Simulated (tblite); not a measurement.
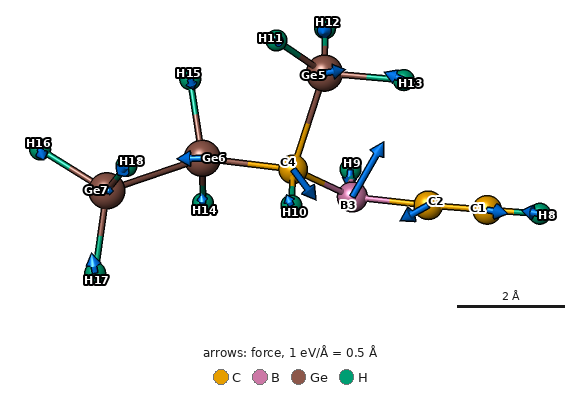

Starting geometry of C3H11BGe3 with the computed forces as blue arrows. A ball-and-stick model, seen at a tilt.

Theory: GFN2-xTB geometry optimisation, gas phase in tblite. 

### Is this structure relaxed? If not, where do the atoms go?

It isn't relaxed: the largest force vector, on B3, is 2.46 eV/Å. The final displacements have little in common with the starting forces (cosine between the two patterns 0.14). Over 157 geometry steps the energy falls by 0.792 eV. The largest move after the best rigid fit is that of H8, 2.15 Å. Largest moves by element: H 2.15 Å, C 1.29 Å, B 0.90 Å, Ge 0.78 Å. Among the contacts that change: Ge5–H13 1.570 → 1.502 Å, C4–Ge6 1.935 → 1.996 Å, Ge5–H12 1.557 → 1.497 Å, C2–B3 1.546 → 1.504 Å. Among the angles between lasting bonds that change: B3–C4–Ge5 104.6° → 114.9°, H16–Ge7–H17 112.7° → 105.4°, Ge6–C4–H10 113.5° → 106.6°. Among other motions, groups turn about Ge6–Ge7 by about 45°, C4–Ge6 by about 35°.

Run time: the GFN2-xTB geometry optimisation behind this (18 atoms in its input) took 2.5 s of wall time on one thread of Arm Neoverse N1, with a peak memory of 0.18 GiB. The host was shared, so the time is rough.
